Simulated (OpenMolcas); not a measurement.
**triplet AlH at 4 levels**

We compute a comparison of 4 runs (UHF/6-311G, UB3LYP/6-311G, UPBE/6-311G, USVWN5/6-311G) of triplet AlH. 

The calculation is run with OpenMolcas 26.06.

## (1) The structure to begin with

AlH has 2 atoms, charge 0, and is taken as a triplet. As SMILES of the parent species, `[AlH]`. The shape comes from GFN2-xTB, which is rough for such elements, and wasn't checked as a minimum. That shape belongs to the parent species and isn't relaxed for this state.

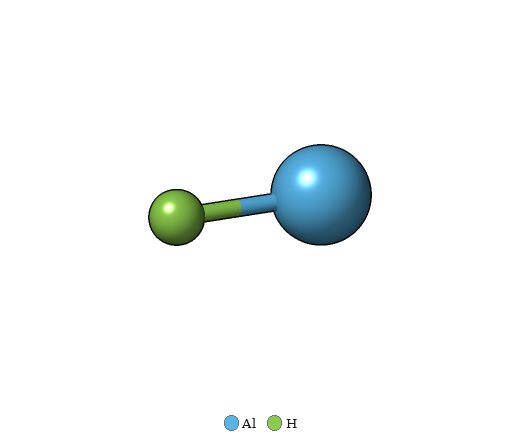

Viewed from a chosen angle; aluminium blue, hydrogen green.

## (2) The energy at UHF/6-311G (run 1)

run.input reads:

```
* AlH Hartree-Fock
>>> EXPORT MOLCAS_PRINT=2

&GATEWAY
  BasLib = $CurrDir
  BasisSet
  Al.6-311G....
  Al1 0.000000 0.000000 0.000000 angstrom
  End of Basis
  BasisSet
  H.6-311G....
  H2 0.000000 0.000000 1.613470 angstrom
  End of Basis

&SEWARD

&SCF
  UHF
  Spin = 3
  Thresholds = 1e-10 1e-07 1e-07 1e-05
  PrOrbitals = 1 1
```

The basis set 6-311G is read from a file made from the Basis Set Exchange's data (not shown).

The run is started by

```console
$ export MOLCAS_MEM=1860
$ pymolcas run.input > run.log
```

What it wrote:

```text
--- Start Module: gateway ---
[...]
--- Stop Module: gateway /rc=_RC_ALL_IS_WELL_ ---
--- Start Module: seward ---
[...]
      Basis functions           24
--- Stop Module: seward /rc=_RC_ALL_IS_WELL_ ---
--- Start Module: scf ---
[...]
       Convergence after  24 Iterations
[...]
::    Total SCF energy                               -242.4024926853
[...]
      Total spin, S                                     1.0014995373
[...]
      Total electronic charge=   14.000000
      Total            charge=   -0.000000
[...]
      Dipole Moment (debye):
      Origin of the operator (angstrom)=    0.0000    0.0000    0.0581
                   X=  6.3230E-16               Y=  2.6252E-16               Z= -1.1509E+00           Total=  1.1509E+00
      Quadrupole Moment (debye*angstrom):
[...]
--- Stop Module: scf /rc=_RC_ALL_IS_WELL_ ---
[...]
```

Run time: 2.3 s. Hardware: 1 thread of Intel Xeon Platinum 8488C (Sapphire Rapids), shared host; peak memory 0.37 GiB.

## (3) The energy at UB3LYP/6-311G (run 2)

run.input reads:

```
&gateway
baslib = $CurrDir
basisset
Al.6-311G....
Al1 0.000000 0.000000 0.000000 angstrom
End of Basis
basisset
H.6-311G....
H2 0.000000 0.000000 1.613470 angstrom
End of Basis
&seward
gridinput
Grid=UltraFine
End of Grid
&scf
uhf
spin = 3
ksdft = B3LYP
thresholds = 1e-10 1e-07 1e-07 1e-05
prorbitals = 1 1
```

The basis set 6-311G is read from a file made from the Basis Set Exchange's data (not shown).

The run is started by

```console
$ export MOLCAS_MEM=1860
$ pymolcas run.input > run.log
```

What it wrote:

```text
--- Start Module: gateway ---
[...]
--- Stop Module: gateway /rc=_RC_ALL_IS_WELL_ ---
--- Start Module: seward ---
[...]
      Basis functions           24
--- Stop Module: seward /rc=_RC_ALL_IS_WELL_ ---
--- Start Module: scf ---
[...]
       Convergence after  27 Iterations
[...]
::    Total KS-DFT energy                            -242.9286723015
[...]
      Total spin, S                                     1.0008655747
[...]
      Total electronic charge=   14.000000
      Total            charge=   -0.000000
[...]
      Dipole Moment (debye):
      Origin of the operator (angstrom)=    0.0000    0.0000    0.0581
                   X= -1.9975E-16               Y=  1.4436E-15               Z= -7.2292E-01           Total=  7.2292E-01
      Quadrupole Moment (debye*angstrom):
[...]
--- Stop Module: scf /rc=_RC_ALL_IS_WELL_ ---
[...]
```

Run time: 7.5 s. Hardware: 1 thread of Intel Xeon Platinum 8488C (Sapphire Rapids), shared host; peak memory 0.37 GiB.

Run 3 isn't shown in full; the table further down has it.

## (4) The energy at USVWN5/6-311G (run 4)

run.input reads:

```
>>> EXPORT MOLCAS_PRINT=2

&GATEWAY
 BasLib=$CurrDir
 BasisSet
 Al.6-311G....
 Al1 0.000000 0.000000 0.000000 angstrom
 End of Basis
 BasisSet
 H.6-311G....
 H2 0.000000 0.000000 1.613470 angstrom
 End of Basis

&SEWARD
 GridInput
 Grid=UltraFine
 End of Grid

&SCF
 UHF
 Spin=3
 KSDFT=SVWN5
 Thresholds=1e-10 1e-07 1e-07 1e-05
 PrOrbitals=1 1
```

The basis set 6-311G is read from a file made from the Basis Set Exchange's data (not shown).

The run is started by

```console
$ export MOLCAS_MEM=1860
$ pymolcas run.input > run.log
```

What it wrote:

```text
--- Start Module: gateway ---
[...]
--- Stop Module: gateway /rc=_RC_ALL_IS_WELL_ ---
--- Start Module: seward ---
[...]
      Basis functions           24
--- Stop Module: seward /rc=_RC_ALL_IS_WELL_ ---
--- Start Module: scf ---
[...]
       Convergence after  34 Iterations
[...]
::    Total KS-DFT energy                            -241.8413585356
[...]
      Total spin, S                                     1.0002015650
[...]
      Total electronic charge=   14.000000
      Total            charge=   -0.000000
[...]
      Dipole Moment (debye):
      Origin of the operator (angstrom)=    0.0000    0.0000    0.0581
                   X= -1.2253E-15               Y= -1.2943E-15               Z= -4.9945E-01           Total=  4.9945E-01
      Quadrupole Moment (debye*angstrom):
[...]
--- Stop Module: scf /rc=_RC_ALL_IS_WELL_ ---
[...]
```

Run time: 5.7 s. Hardware: 1 thread of Intel Xeon Platinum 8488C (Sapphire Rapids), shared host; peak memory 0.37 GiB.

## (5) All runs side by side

| run | level | integration grid | energy (Eh) | dipole moment (D) | HOMO energy (eV) | ⟨S²⟩ | wall time |
| --- | --- | --- | --- | --- | --- | --- | --- |
| 1 | UHF/6-311G | – | -242.402493 | 1.15 | -6.35 | 2.005 | 2.3 s |
| 2 | UB3LYP/6-311G | UltraFine | -242.928672 | 0.72 | -3.95 | 2.003 | 7.5 s |
| 3 | UPBE/6-311G | UltraFine | -242.768478 | 0.59 | -3.42 | 2.001 | 7.5 s |
| 4 | USVWN5/6-311G | UltraFine | -241.841359 | 0.50 | -3.37 | 2.001 | 5.7 s |

## (6) Summary of results

| quantity | value |
| --- | --- |
| run 4: total energy | -241.84136 Eh |
| run 4: dipole moment | 0.50 D |
| run 4: HOMO energy (highest over α and β) | -3.37 eV |
| run 4: ⟨S²⟩ | 2.001 |

**Reading.** The dipole moment (its size) runs from 0.50 D (USVWN5/6-311G) to 1.15 D (UHF/6-311G). Totals of different functionals can't be ranked against each other. All runs together took 23 s, the longest 7.5 s.
